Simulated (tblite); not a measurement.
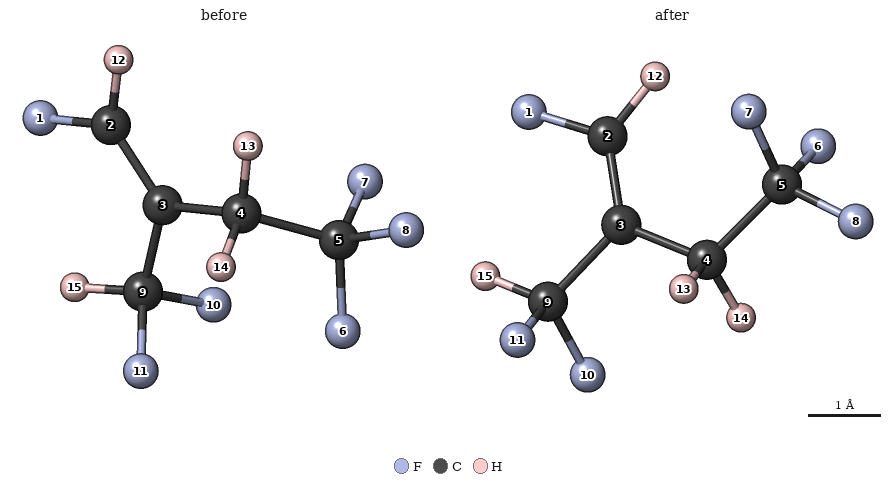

The structure of C5H4F6 before (left) and after (right) a relaxation, at one scale.

The picture is a ball-and-stick view, seen at a tilt.

Theory: GFN2-xTB geometry optimisation, gas phase in tblite 0.8.0. 

> Describe what moved and what it gained.

After 166 geometry steps the energy has fallen by 0.201 eV. The atom that moves furthest after the best rigid fit is F6 (2.64 Å). By element the largest moves are F 2.64 Å, H 2.17 Å, C 0.86 Å. Near-neighbour distances that change, for instance: C5–F7 1.361 → 1.341 Å, C2–C3 1.344 → 1.326 Å, C3–C9 1.500 → 1.511 Å, C5–F6 1.352 → 1.341 Å. Bond angles that change, for instance: C4–C3–C9 116.7° → 113.4°, C2–C3–C4 122.5° → 125.7°, H13–C4–H14 104.8° → 107.7°. Among other motions, groups turn about C3–C4 by about 120°. The run took 1 s on 1 thread of Intel(R) Xeon(R) Platinum 8488C (shared host).
